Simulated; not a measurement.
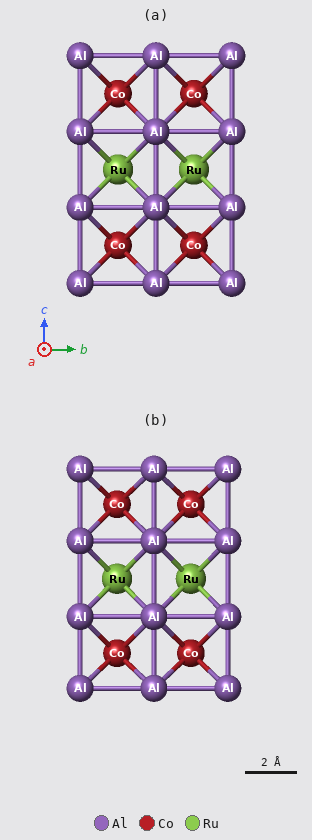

The structure of solid Al3Co2Ru (a generated structure, set up in P4/mmm) (coarse preliminary run) before (top) and after (bottom) a relaxation, at one scale.

A ball-and-stick model of the cell of the calculation, repeated 1 × 2 × 1 with one cell outlined, seen along the a axis.

Theory: DFT PBE, scalar-relativistic, plane waves, PAW. Settings: plane-wave cutoff 420 eV; k-point mesh 6 × 6 × 2; occupations gaussian; smearing width 0.1 eV; collinear spin; cell and atoms relaxed; force threshold 0.04 eV/Å; at most 70 steps.

> Summarise the run.

The largest moves relative to the cell, 0.055 Å, are those of Co atoms. By element the largest moves are Co 0.055 Å, Al 0.050 Å. Ru stays in place. Cell: a = b 3.002 → 2.921 Å (−2.7 %), c 9.006 → 8.673 Å (−3.7 %). Volume −8.8 %. Among the contacts that change: Co–Co 3.002 → 2.780 Å, Al–Al 3.002 → 2.841 Å, Al–Co 2.600 → 2.490 Å, Al–Al 3.002 → 2.921 Å. The space group stays P4/mmm (No. 123). After 3 accepted moves (4 points after the start) the energy has fallen by 0.366 eV per cell of the calculation. The largest force component goes from 0.38 to 0.011 eV/Å. The pressure goes from −13.53 to −0.05 GPa. At 1 point the geometry stayed and the basis and grid were re-selected for the new cell (energy shift of 3.1 meV per cell of the calculation at most each time). The program noted that the starting moments weren't kept.

Run time: the PBE cell relaxation behind this (6 atoms in its input) took 96 s (wall time) on one thread of Intel Xeon at 2.7 GHz, with a peak memory of 0.47 GiB. Command: `dft run input.yaml --threads 1 --pin off --max-ram 2560MiB --backend cpu --events-out ev --progress --plain --runs-dir out`. The host was shared, so the time is rough. The program was a development build.
